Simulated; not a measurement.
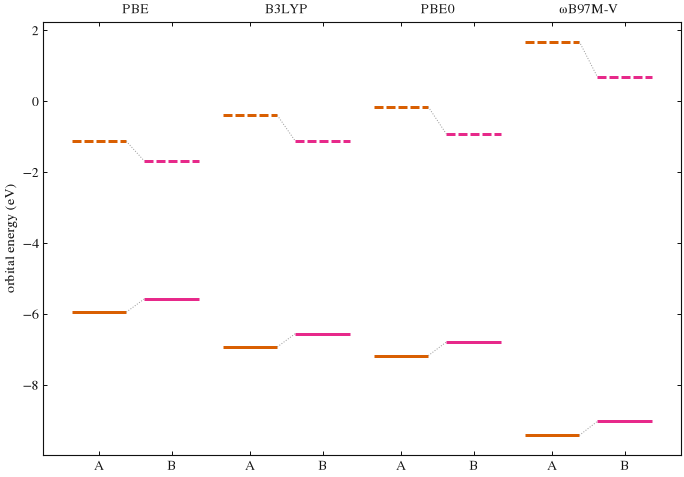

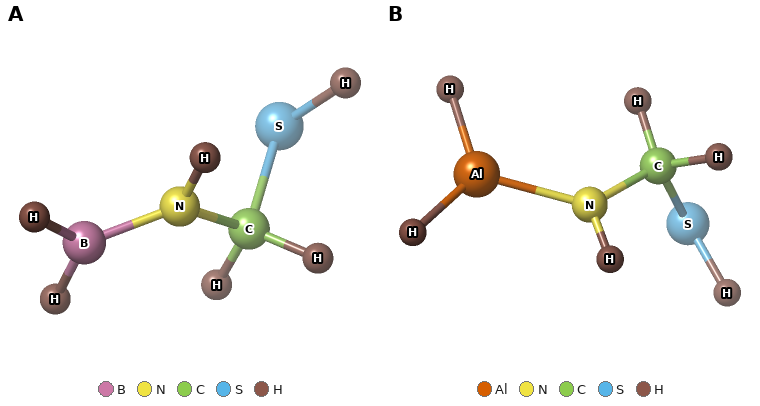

One change: A, CH₆BNS (SMILES BNCS), becomes B, CH₆AlNS (SMILES [AlH2][NH]CS). BH₂ on N is replaced by AlH₂. HOMO (solid) and LUMO (dashed) computed in def2-TZVPP at PBE0-D4/def2-TZVP geometries, both minima by their frequencies, gas phase. Empty levels above zero depend strongly on the basis.

What does the change do to HOMO and LUMO?

Answer. PBE: the HOMO rises by 0.37 eV, the LUMO falls by 0.56 eV, and the separation goes from 4.82 to 3.89 eV. B3LYP: the HOMO rises by 0.38 eV, the LUMO falls by 0.73 eV, and the separation goes from 6.53 to 5.43 eV. PBE0: the HOMO rises by 0.39 eV, the LUMO falls by 0.77 eV, and the separation goes from 7.02 to 5.86 eV. ωB97M-V: the HOMO rises by 0.40 eV, the LUMO falls by 1.00 eV, and the separation goes from 11.11 to 9.71 eV.

Do the functionals agree on the effect?

Answer. They agree on the direction for both levels; the HOMO shift lies between 0.37 and 0.40 eV and the LUMO shift between −1.00 and −0.56 eV, while the separations themselves differ by up to 6.3 eV between functionals.

Known limits of this run: one conformer of each flexible molecule.
